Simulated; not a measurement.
# The crystal structure of LuSb

LuSb (space group P6₃/mmc, No. 194), with a = 5.111 Å and c = 5.935 Å. The picture shows the structure after relaxing cell and atoms with PBEsol.

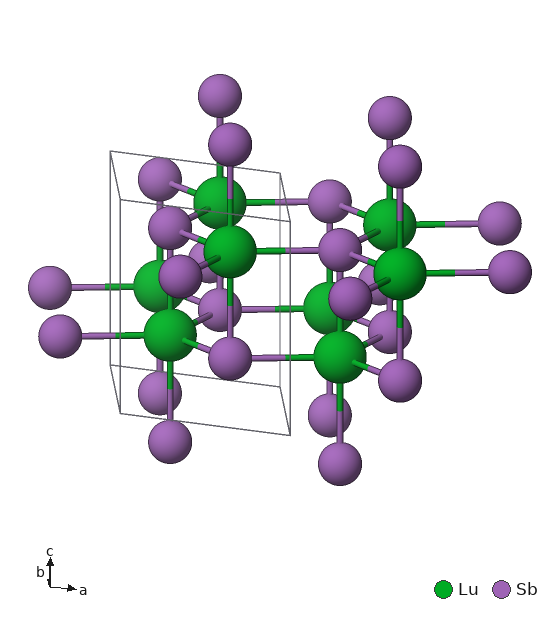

The frame is the conventional cell. Atoms beyond the cell are drawn where they complete the neighbours of those inside.

Around each Lu lie five Sb, at the corners of a trigonal bipyramid, 2.95–2.97 Å away. The LuSb₅ trigonal bipyramids share edges and corners with one another. Each Sb is bound to five Lu. The bonds link all atoms into one three-dimensional net.

The conventional cell holds 2 formula units in 134.3 Å³, which makes a density of 7.34 g/cm³. The structure was constructed for the calculation and doesn't come from an experiment.

Cost of the run (cell relaxation, PBEsol, LuSb, 4 atoms, k-mesh 9×9×8, cutoff 420 eV): 48 s of wall time on 2 threads of Arm Neoverse V2, shared host.
